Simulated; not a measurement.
**Alpha-Ga2Se3 ferroelectric layer monolayer in a perpendicular field**

Aim: how the alpha-Ga2Se3 ferroelectric layer monolayer screens a field along its normal, and what the field does to its bands. A positive field points along +c.

Program: an electronic-structure code. Level of theory: plane-wave DFT, PBE-D3(BJ), built-in PAW (set soft_1); PAW set soft_1. Results are calculated unless marked as measured.

### Step 1. The starting structure

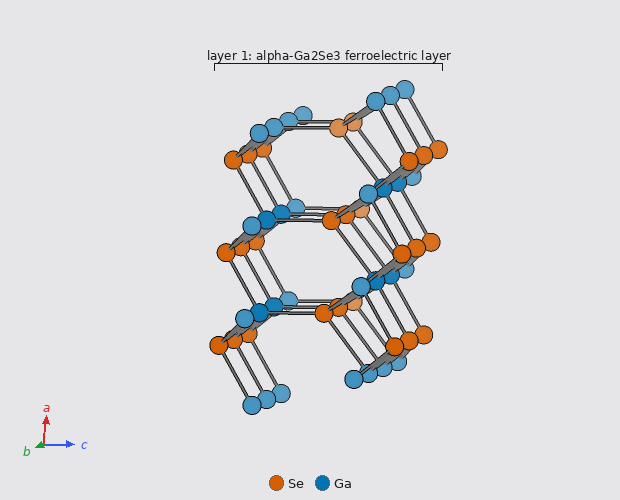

Start, viewed from the side, with the c axis across the page; selenium orange, gallium blue. 2×2×1 cells are drawn. Some periodic images of atoms are drawn too.

The cell holds 5 atoms: 3 Se and 2 Ga. Cell: a = 3.840 Å, b = 3.840 Å, c = 44.170 Å, α = 90.0°, β = 90.0°, γ = 120.0°. Vacuum lies along c.

### Step 2. Relaxing the slab

The starting cell is a guess, so the in-plane lattice and the atoms are relaxed first, with the slab cut off from its images along the normal.

input.yaml

```yaml
crystal:
  lattice:
    - [3.84, 0.0, 0.0]
    - [-1.92, 3.3255375505, 0.0]
    - [0.0, 0.0, 44.1701484463]
  atoms:
    - { symbol: Se, position: [0.0, 0.0, 0.425626824] }
    - { symbol: Ga, position: [0.3333333333, 0.6666666667, 0.4536891258] }
    - { symbol: Se, position: [0.3333333333, 0.6666666667, 0.5084772595] }
    - { symbol: Ga, position: [0.6666666667, 0.3333333333, 0.5460735201] }
    - { symbol: Se, position: [0.0, 0.0, 0.574373176] }
  periodic: [true, true, false]
kpoints:
  mp_grid: { grid: [12, 12, 1] }
hamiltonian:
  xc: pbe
  dispersion: d3bj
  pseudopotentials: { kind: paw, paw: { folder: soft_1 } }
scf:
  occupations: { method: fermi_dirac, width: 0.05 }
  convergence: { dr2_threshold: 1.0e-09 }
relax:
  f_tol: 0.004
  max_steps: 90
  cell: {}
output:
  write_potential: true
  write_density: true
  volumetric_format: npy
```

Command:

```console
dft run input.yaml --threads 2 --pin off --max-ram 3072MiB --backend cpu --events-out ev --progress --plain --runs-dir out
```

Numbers of over 12 decimals in the logs are rounded to 6 here.

The log of the run:

```text
Warning: relax.cell: scf.convergence.dr2_threshold = 1e-9 eV is looser than the 1.82103044212e-10 eV advised for a relaxation that steers and ends on the stress (1e-10 eV for each atom of the cell: 5, times the square of relax.cell.stress_2d_tol = 0.05 N/m over 16.6 Å (the atoms' height at the walk's start and 5 Å past either face), 3.017e-2 GPa, over a crystal's default 0.05). What an SCF threshold leaves in a stress goes as its square root, and in the free energy as the threshold itself, and one threshold admits the most on a small cell: [figures from the program's tests cut] Set scf.convergence.dr2_threshold to 1.82103044212e-10 eV or tighter. [rest of the remark cut]
Engine: dft, aarch64-unknown-linux-gnu
Pseudopotentials: kind: paw
Pseudopotential: Se, paw, valence charge 16, recommended cutoff 420 eV (normal), soft_1/Se.paw
Pseudopotential: Ga, paw, valence charge 13, recommended cutoff 420 eV (normal), soft_1/Ga.paw
Functional definition: PBE
  parameter kappa = 0.804
  parameter beta = 0.066725
  exchange = pbe_x(kappa = kappa, mu = beta*pi^2/3)
  correlation = pbe_c(beta = beta)
Crystal: 5 atoms, lattice volume = 564.056 Å³
Basis set: ecut = 420 eV, 10983 PW (Γ), exchange–correlation on 54×54×600 points (8 copies of the dense FFT grid, shifted against one another)
Bands: 45, of which v1, the nominal top of the filled ones, is band 37 counted from 1 (36 counted from 0)
Symmetry: 6 space group operations
Space group: P3m1 (ITA 156), of the structure as read, at distance tolerance 8.3e-5 Å
k-points: 19 of 144 (time reversal used)
Non-local potential: Se, projectors of the file, l = 0: 2, l = 1: 2, l = 2: 3, l = 3: 1
Non-local potential: Ga, projectors of the file, l = 0: 2, l = 1: 2, l = 2: 3, l = 3: 1
PAW form: soft (Blöchl's): semilocal exchange-correlation on the pseudo side does not see the compensation charge
PAW one-centre angular grid: Se, 590 points (default); XC on 64 Gauss nodes
PAW one-centre angular grid: Ga, 590 points (default); XC on 64 Gauss nodes
Initial density: superposition of atomic densities (neutral atoms: chi_scale 0, normalization atom)
Initial wavefunctions: pseudopotential atomic-orbital guess
Functional: x = pbe(κ = 0.804, μ = 0.219515), c = pbe(β = 0.066725)
iter 1 solved again at ethr=2.94e-3 eV; its pass at ethr=3.10e-3 eV (dr2=2.17e0 eV) is discarded
SCF iter   1: F=—  HF=-23977.490253 eV  |F-HF|=—  |Δ(HF+E_count)|=         —  Δρ=1.71e-2  dr2=2.18e0  ethr=2.94e-3  ⟨swp⟩=1.3  Hψ=5561  notcnv=0
preconditioner: auto → Resta (q_TF=auto, 1.945 Å⁻¹)  ε∞=1.6  [insulator: Δε(μ)=1.489 eV  Ē_g=13.732 eV  σ=0.050 eV  W_gap=1.00  n_scr=68 (ndim 8)  ℏωp=10.4 eV  f_vac=0.765  D(μ)=0.00/eV (n_scr^D=0)  ε∞_Penn≈1.6  vacuum switching on, ρ_ref=1.4e-2 e/Å³]
SCF iter   2: F=—  HF=-23977.364232 eV  |F-HF|=—  |Δ(HF+E_count)|=   1.26e-1  Δρ=9.63e-3  dr2=5.57e0  ethr=2.94e-3  ⟨swp⟩=4.8  Hψ=2598  notcnv=0  defer=54  recentre
preconditioner: auto → LDOS  [insulator: Δε(μ)=0.245 eV  Ē_g=13.881 eV  σ=0.050 eV  W_gap=0.83  n_scr=68 (ndim 8)  ℏωp=10.4 eV  f_vac=0.767  D(μ)=0.42/eV (n_scr^D=4)  ε∞_Penn≈1.6  β→1.0]
SCF iter   3: F=—  HF=-23977.140546 eV  |F-HF|=—  |Δ(HF+E_count)|=   2.24e-1  Δρ=9.61e-3  dr2=1.07e0  ethr=2.94e-3  ⟨swp⟩=4.4  Hψ=1347  notcnv=0  defer=40
SCF iter   4: F=—  HF=-23977.078890 eV  |F-HF|=—  |Δ(HF+E_count)|=   6.17e-2  Δρ=2.92e-3  dr2=2.83e-1  ethr=1.45e-3  ⟨swp⟩=3.6  Hψ=1296  notcnv=0  defer=55
SCF iter   5: F=—  HF=-23977.029188 eV  |F-HF|=—  |Δ(HF+E_count)|=   4.97e-2  Δρ=1.21e-3  dr2=3.85e-2  ethr=3.83e-4  ⟨swp⟩=4.5  Hψ=1494  notcnv=0  defer=53
SCF iter   6: F=—  HF=-23977.023776 eV  |F-HF|=—  |Δ(HF+E_count)|=   5.41e-3  Δρ=3.81e-4  dr2=5.65e-4  ethr=5.20e-5  ⟨swp⟩=3.4  Hψ=1389  notcnv=0  defer=45
SCF iter   7: F=—  HF=-23977.023955 eV  |F-HF|=—  |Δ(HF+E_count)|=   1.79e-4  Δρ=1.29e-4  dr2=8.58e-5  ethr=7.64e-7  ⟨swp⟩=3.3  Hψ=1751  notcnv=0  defer=45
SCF iter   8: F=—  HF=-23977.023935 eV  |F-HF|=—  |Δ(HF+E_count)|=   1.97e-5  Δρ=3.33e-5  dr2=4.32e-6  ethr=1.16e-7  ⟨swp⟩=2.6  Hψ=1409  notcnv=0  defer=45
SCF iter   9: F=—  HF=-23977.023921 eV  |F-HF|=—  |Δ(HF+E_count)|=   1.36e-5  Δρ=8.05e-6  dr2=1.29e-6  ethr=5.84e-9  ⟨swp⟩=2.9  Hψ=1570  notcnv=0  defer=45
SCF iter  10: F=—  HF=-23977.023921 eV  |F-HF|=—  |Δ(HF+E_count)|=   2.85e-8  Δρ=4.45e-6  dr2=6.48e-7  ethr=1.74e-9  ⟨swp⟩=2.4  Hψ=1452  notcnv=0  defer=45
SCF iter  11: F=—  HF=-23977.023921 eV  |F-HF|=—  |Δ(HF+E_count)|=   2.59e-8  Δρ=1.93e-6  dr2=4.51e-8  ethr=8.75e-10  ⟨swp⟩=2.0  Hψ=948  notcnv=0  defer=45
SCF iter  12: F=—  HF=-23977.023921 eV  |F-HF|=—  |Δ(HF+E_count)|=   5.04e-9  Δρ=7.15e-7  dr2=5.36e-9  ethr=6.09e-11  ⟨swp⟩=2.9  Hψ=1317  notcnv=0  defer=45
SCF iter  13: F=—  HF=-23977.023921 eV  |F-HF|=—  |Δ(HF+E_count)|=   3.57e-9  Δρ=3.21e-7  dr2=3.49e-9  ethr=1.35e-12  ⟨swp⟩=10.1  Hψ=5709  notcnv=0
SCF iter  14: F=-23977.023921 eV  HF=-23977.023921 eV  |F-HF|=5.46e-11  |Δ(HF+E_count)|=   1.36e-9  Δρ=9.64e-8  dr2=9.63e-11  ethr=1.35e-12  ⟨swp⟩=7.0  Hψ=5083  notcnv=0
SCF 1 converged in 14 iterations: F = -23977.023921 eV  dr2 = 9.63e-11
  greatest PAW one-centre occupation: 1.000 electrons in one spin orbital (limit 2), on the Se atom at site 4 (counted from 0), in its partial waves of l = 2
relax step   1: F+E_penalty+E_count = -23977.02392142 eV  Δ(F+E_penalty+E_count) = +0.000e0 eV  max|allowed force component| = 7.771e-1 eV/Å  Δτ_max = 0.0000 Å  P = -2.501 N/m  Ω = 564.056 Å³  fix = [c, alpha, beta]  reactions: c -0.000 N/m  (14 SCF iters, accepted)
Crystal: 5 atoms, lattice volume = 558.683 Å³
Basis set: ecut = 420 eV, 10899 PW (Γ), exchange–correlation on 54×54×600 points (8 copies of the dense FFT grid, shifted against one another)
Initial density: handed on by an earlier stage of this run
Initial wavefunctions: those handed on with the density
iter 1 solved again at ethr=2.59e-4 eV; its pass at ethr=3.10e-3 eV (dr2=1.91e-1 eV) is discarded
SCF iter   1: F=—  HF=-23977.130270 eV  |F-HF|=—  |Δ(HF+E_count)|=         —  Δρ=6.27e-3  dr2=1.92e-1  ethr=2.59e-4  ⟨swp⟩=3.7  Hψ=4377  notcnv=0
preconditioner: auto → Resta (q_TF=auto, 1.948 Å⁻¹)  ε∞=1.5  [insulator: Δε(μ)=1.079 eV  Ē_g=14.350 eV  σ=0.050 eV  W_gap=1.00  n_scr=68 (ndim 8)  ℏωp=10.4 eV  f_vac=0.778  D(μ)=0.00/eV (n_scr^D=0)  ε∞_Penn≈1.5  vacuum switching on, ρ_ref=1.5e-2 e/Å³]
SCF iter   2: F=—  HF=-23977.193467 eV  |F-HF|=—  |Δ(HF+E_count)|=   6.32e-2  Δρ=4.02e-3  dr2=1.11e0  ethr=2.59e-4  ⟨swp⟩=5.3  Hψ=2425  notcnv=0  defer=46  recentre
[...]
SCF iter   3: F=—  HF=-23977.130629 eV  |F-HF|=—  |Δ(HF+E_count)|=   6.34e-3  Δρ=1.32e-3  dr2=1.19e-2  ethr=2.67e-5  ⟨swp⟩=3.6  Hψ=1372  notcnv=0  defer=45
SCF iter   4: F=—  HF=-23977.129606 eV  |F-HF|=—  |Δ(HF+E_count)|=   1.02e-3  Δρ=7.37e-4  dr2=1.17e-3  ethr=1.61e-5  ⟨swp⟩=2.7  Hψ=1043  notcnv=0  defer=43
SCF iter   5: F=—  HF=-23977.129669 eV  |F-HF|=—  |Δ(HF+E_count)|=   6.31e-5  Δρ=1.21e-4  dr2=6.24e-5  ethr=1.58e-6  ⟨swp⟩=3.0  Hψ=1587  notcnv=0  defer=43
SCF iter   6: F=—  HF=-23977.129670 eV  |F-HF|=—  |Δ(HF+E_count)|=   1.06e-6  Δρ=3.18e-5  dr2=6.34e-6  ethr=8.43e-8  ⟨swp⟩=2.7  Hψ=1462  notcnv=0  defer=43
SCF iter   7: F=—  HF=-23977.129657 eV  |F-HF|=—  |Δ(HF+E_count)|=   1.27e-5  Δρ=1.07e-5  dr2=7.92e-7  ethr=8.57e-9  ⟨swp⟩=2.8  Hψ=1431  notcnv=0  defer=44
SCF iter   8: F=—  HF=-23977.129657 eV  |F-HF|=—  |Δ(HF+E_count)|=   1.15e-7  Δρ=6.45e-6  dr2=1.17e-7  ethr=1.07e-9  ⟨swp⟩=2.7  Hψ=1527  notcnv=0  defer=44
SCF iter   9: F=—  HF=-23977.129657 eV  |F-HF|=—  |Δ(HF+E_count)|=   2.45e-8  Δρ=1.60e-6  dr2=6.87e-9  ethr=1.58e-10  ⟨swp⟩=2.7  Hψ=1307  notcnv=0  defer=44
SCF iter  10: F=—  HF=-23977.129657 eV  |F-HF|=—  |Δ(HF+E_count)|=   7.50e-9  Δρ=4.06e-7  dr2=1.00e-9  ethr=9.28e-12  ⟨swp⟩=3.0  Hψ=1539  notcnv=0  defer=44
SCF iter  11: F=-23977.129657 eV  HF=-23977.129657 eV  |F-HF|=3.57e-10  |Δ(HF+E_count)|=  2.11e-10  Δρ=1.62e-7  dr2=1.91e-10  ethr=1.35e-12  ⟨swp⟩=9.3  Hψ=5556  notcnv=0
SCF 3 converged in 11 iterations: F = -23977.129657 eV  dr2 = 1.91e-10
relax step   3: F+E_penalty+E_count = -23977.12965733 eV  Δ(F+E_penalty+E_count) = -1.950e-2 eV  max|allowed force component| = 1.440e-1 eV/Å  Δτ_max = 0.0610 Å  P = -0.344 N/m  Ω = 552.950 Å³  energy of the carried Pulay correction = +3.895e-4 eV  fix = [c, alpha, beta]  reactions: c -0.000 N/m  (11 SCF iters, accepted)
[...]
relax step   4: F+E_penalty+E_count = -23977.13133947 eV  Δ(F+E_penalty+E_count) = -1.682e-3 eV  max|allowed force component| = 5.515e-2 eV/Å  Δτ_max = 0.0052 Å  P = -0.132 N/m  Ω = 550.837 Å³  energy of the carried Pulay correction = +4.644e-4 eV  fix = [c, alpha, beta]  reactions: c -0.000 N/m  (9 SCF iters, accepted)
[...]
relax step   5: F+E_penalty+E_count = -23977.13165882 eV  Δ(F+E_penalty+E_count) = -3.194e-4 eV  max|allowed force component| = 2.290e-3 eV/Å  Δτ_max = 0.0038 Å  P = -0.011 N/m  Ω = 549.886 Å³  energy of the carried Pulay correction = +4.983e-4 eV  fix = [c, alpha, beta]  reactions: c -0.000 N/m  (8 SCF iters, accepted)
Initial wavefunctions: pseudopotential atomic-orbital guess (no wavefunctions were taken with the density)
iter 1 solved again at ethr=8.57e-7 eV; its pass at ethr=3.10e-3 eV (dr2=6.34e-4 eV) is discarded
SCF iter   1: F=—  HF=-23977.131130 eV  |F-HF|=—  |Δ(HF+E_count)|=         —  Δρ=1.47e-5  dr2=4.04e-7  ethr=8.57e-7  ⟨swp⟩=4.9  Hψ=7249  notcnv=0
eigensolver tolerance schedule: the retry pair's looser diagonalisation over-reported the residual by 1567.81 of it (diagonalisation noise at 0.77 of the residual, at the tolerance the schedule requests for it); recorded, not acted on — ethr = c·dr2/N_el stays at c = 1.0e-1
preconditioner: auto → Resta (q_TF=auto, 1.953 Å⁻¹)  ε∞=1.5  [insulator: Δε(μ)=1.041 eV  Ē_g=14.270 eV  σ=0.050 eV  W_gap=1.00  n_scr=56 (ndim 8)  ℏωp=10.5 eV  f_vac=0.774  D(μ)=0.00/eV (n_scr^D=0)  ε∞_Penn≈1.5  vacuum switching on, ρ_ref=1.5e-2 e/Å³]
SCF iter   2: F=—  HF=-23977.131117 eV  |F-HF|=—  |Δ(HF+E_count)|=   1.30e-5  Δρ=1.39e-5  dr2=4.71e-7  ethr=5.46e-10  ⟨swp⟩=4.0  Hψ=2464  notcnv=0
SCF iter   3: F=—  HF=-23977.131117 eV  |F-HF|=—  |Δ(HF+E_count)|=   2.30e-8  Δρ=2.56e-6  dr2=9.55e-8  ethr=5.46e-10  ⟨swp⟩=2.0  Hψ=1499  notcnv=0
SCF iter   4: F=—  HF=-23977.131117 eV  |F-HF|=—  |Δ(HF+E_count)|=   1.55e-8  Δρ=2.26e-6  dr2=5.07e-7  ethr=1.29e-10  ⟨swp⟩=3.0  Hψ=1484  notcnv=0  recentre
SCF iter   5: F=—  HF=-23977.131117 eV  |F-HF|=—  |Δ(HF+E_count)|=   4.61e-8  Δρ=5.08e-7  dr2=1.75e-8  ethr=1.29e-10  ⟨swp⟩=2.0  Hψ=964  notcnv=0
SCF iter   6: F=-23977.131117 eV  HF=-23977.131117 eV  |F-HF|=9.09e-11  |Δ(HF+E_count)|=   1.83e-9  Δρ=2.72e-7  dr2=4.57e-10  ethr=1.35e-12  ⟨swp⟩=12.6  Hψ=6906  notcnv=0
SCF 6 converged in 6 iterations: F = -23977.131117 eV  dr2 = 4.57e-10
relax step   6: F+E_penalty+E_count = -23977.13111742 eV  Δ(F+E_penalty+E_count) = +5.414e-4 eV  max|allowed force component| = 2.254e-3 eV/Å  Δτ_max = 0.0000 Å  P = -0.009 N/m  Ω = 549.886 Å³  fix = [c, alpha, beta]  reactions: c -0.000 N/m  stress off target by 9.00e-3 N/m on what of the cell is left free  SCF on the basis re-selected at this cell (its energy is not comparable with the rows above)  (6 SCF iters)
basis re-selected at this cell: Δ(F+E_penalty+E_count) = +5.414e-4 eV, ΔP = +0.002 N/m vs the last step (what re-selecting the basis moved, of the pressure what is left beyond the Pulay correction that the steps carried, after the strain that the cell walked since its last selection, with what the two solves' SCF thresholds leave and, on support functions, any second-order correction that the steps lacked; it is no m [...]
SCF converged after 6 iterations
Free energy (F): -23977.131117 eV
Harris-Foulkes:  -23977.131117 eV  (|F-HF|=9.09e-11)
Internal energy: -23977.131116 eV  (E = F + TS)
E sigma→0 (E₀):  -23977.131116 eV
Entropy (-TS):   -0.000002 eV (-0.000 meV/atom)
Fermi energy:    -4.854481 eV
--- Per-component energies (eV) ---
  E_band       = -2243.633365
  E_kinetic    = 554.909337
  E_local      = -339003.020219  (includes V_loc(G=0)·N_el)
  E_nonlocal   = -1247.098101
  E_hartree    = 169608.799342
  E_xc         = -380.830646
  E_vxc        = -381.669323  (∫ρ·V_xc dr)
  E_paw        = -10376.621871  (= ΣΔE_a)
  E_vpaw       = -1384.355733  (= ΣTr[D̂ρ^β])
  E_aug_tail   = -0.001541  (compensation charges beyond the density's cutoff)
  E_ewald      = 156868.022401
  E_disp       = -1.289817  (pairwise vdW)
  E_smearing   = -0.000002  (= −TS)
  E_closure    = 0.000000  (closes the sum)
  Σ components = -23977.131117   (vs F -23977.131117, Δ=0.00e0)
--- Forces (eV/Å), atoms counted from 1 ---
  atom   1  Se     0.00000000     0.00000000    -0.00113600
  atom   2  Ga     0.00000000     0.00000000     0.00043799
  atom   3  Se    -0.00000000     0.00000000     0.00225361
  atom   4  Ga     0.00000000    -0.00000000    -0.00209770
  atom   5  Se    -0.00000000    -0.00000000     0.00054222
  max |Σ_I F_I| component: 1.13e-7 eV/Å
--- 2D stress c σ (N/m, compression-positive) ---
       -0.008998      -0.000000      -0.000000
       -0.000000      -0.008998      -0.000000
       -0.000000      -0.000000      -0.000000
  P = ½ c Tr σ = -0.0090 N/m
--- Band table (eV; the first three rows and the last of 19) ---
  k-point 0: bands = [... 33 lower, -5.7665, -5.7665, -5.6296, -5.6296, -4.3854, -3.3747, -1.7060, -1.0239, ... 4 higher]
  k-point 1: bands = [... 33 lower, -6.3988, -6.0727, -5.8471, -5.4716, -3.9357, -2.9683, -1.4294, -1.2407, ... 4 higher]
  k-point 2: bands = [... 33 lower, -6.7700, -6.5039, -6.3441, -5.4261, -3.4394, -2.6913, -1.7047, -0.8527, ... 4 higher]
  k-point 18: bands = [... 33 lower, -8.2740, -7.9030, -7.4733, -5.9685, -3.4719, -2.9232, -1.2959, -0.4161, ... 4 higher]
  the weakly bound empty levels are not read free of the cell's end (no_gap_told)
--- Relaxed structure (5 steps of the walk, 5 accepted, 1 SCFs on fresh bases) ---
  F+E_penalty+E_count = -23977.13111742 eV   max|allowed force component| = 2.254e-3 eV/Å   (the final SCF, on the basis selected at the relaxed cell)
  cell:  # Å, volume = 549.8862 Å³
    - [3.791462, 0.0, 0]
    - [-1.895731, 3.283502, 0]
    - [0, 0, 44.1701484463]
  atoms:
    - { symbol: Se, position: [-1.00656062113178e-17, -3.3306690739077814e-17, 0.428839] }
    - { symbol: Ga, position: [0.333333, 0.666667, 0.454969] }
    - { symbol: Se, position: [0.333333, 0.666667, 0.507994] }
    - { symbol: Ga, position: [0.666667, 0.333333, 0.544025] }
    - { symbol: Se, position: [-1.769406424134433e-17, -3.330669073907782e-17, 0.572413] }
```

Elapsed: 2.7 min, on 2 threads of Arm Neoverse V1, shared host; peak memory 0.9 GiB.

The steps of the relaxation:

```csv
step,energy less that of the first step (eV),largest force component (eV/Å),volume (Å³)
1,0.0000,0.7771,564.06
2,-0.0862,0.4451,558.68
3,-0.1057,0.1440,552.95
4,-0.1074,0.0551,550.84
5,-0.1077,0.0023,549.89
6*,-0.1072,0.0023,549.89
```

Relaxation steps marked * repeat the geometry before them on a plane-wave basis chosen anew for their cell, so energy and pressure can jump there.

The run keeps the 6 symmetry operations that it works with, so distortions that break them were not tested.

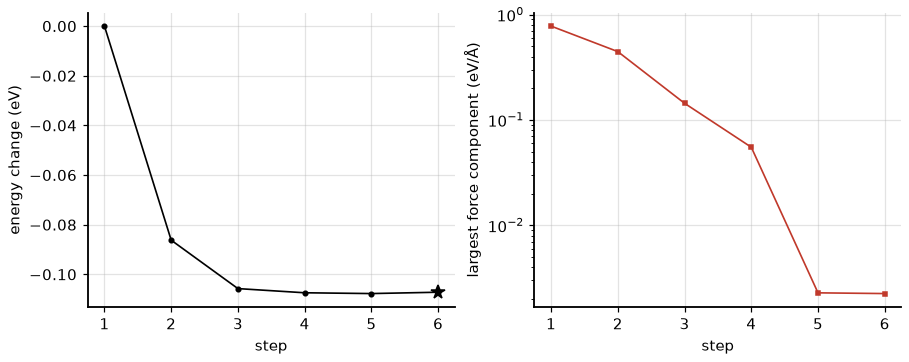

Energy and largest force along the relaxation. Stars mark steps on a basis chosen anew.

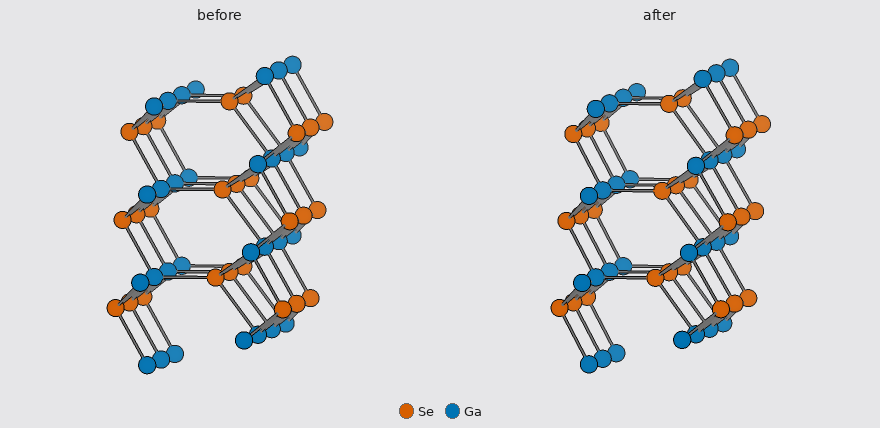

Before and after, at one scale.

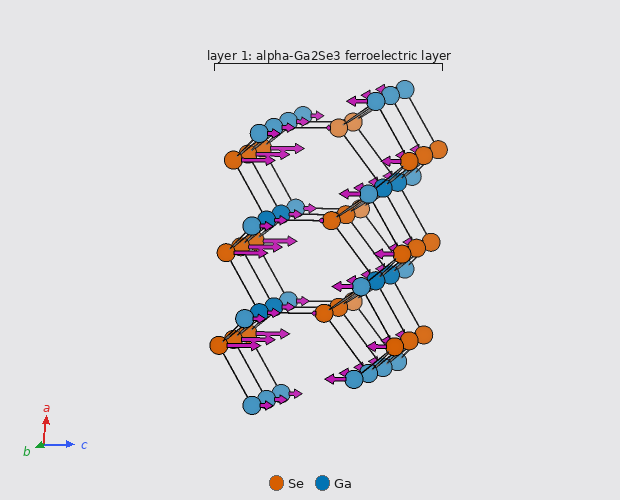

Displacements in the relaxation, exaggerated, measured against the changing cell; the longest in the cell stands for 0.14 Å. 2×2×1 cells are drawn. Some periodic images of atoms are drawn too.

```csv
cell as run,before,after,change
a (Å),3.840,3.791,-1.3 %
b (Å),3.840,3.791,-1.3 %
```

The atoms that moved most (Å, along periodic axes as changes of fractional coordinates times the final cell, across vacuum about the mean position):

```csv
atom,dx,dy,dz,length
Se1,0.000,0.000,0.142,0.142
Ga4,0.000,0.000,-0.091,0.091
Se5,0.000,0.000,-0.087,0.087
Ga2,0.000,0.000,0.057,0.057
Se3,0.000,0.000,-0.021,0.021
```

Final coordinates:

```xyz
5
Lattice="3.7915 0.0000 0.0000 -1.8957 3.2835 0.0000 0.0000 0.0000 44.1701" Properties=species:S:1:pos:R:3
Se    0.0000    0.0000   18.9419
Ga    0.0000    2.1890   20.0961
Se    0.0000    2.1890   22.4382
Ga    1.8957    1.0945   24.0296
Se    0.0000    0.0000   25.2835
```

The lattice constant a goes from 3.840 to 3.791 Å.

[end of part 1 of 3]

[Logs are printed without paths, hosts, clocks, repeated set-up lines and the standing remarks that a program may print on its own settings, such as how far it seeks lower states.]

[Hosts, paths, dates, database ids (printed as entryN), source tags and the programs' standing remarks are cut or masked in the printed files.]

[Maps of the electrostatic potential energy from the program leave out the sawtooth potential of an applied field or a dipole correction, so their vacuum need not be flat; planar profiles and work functions include it.]
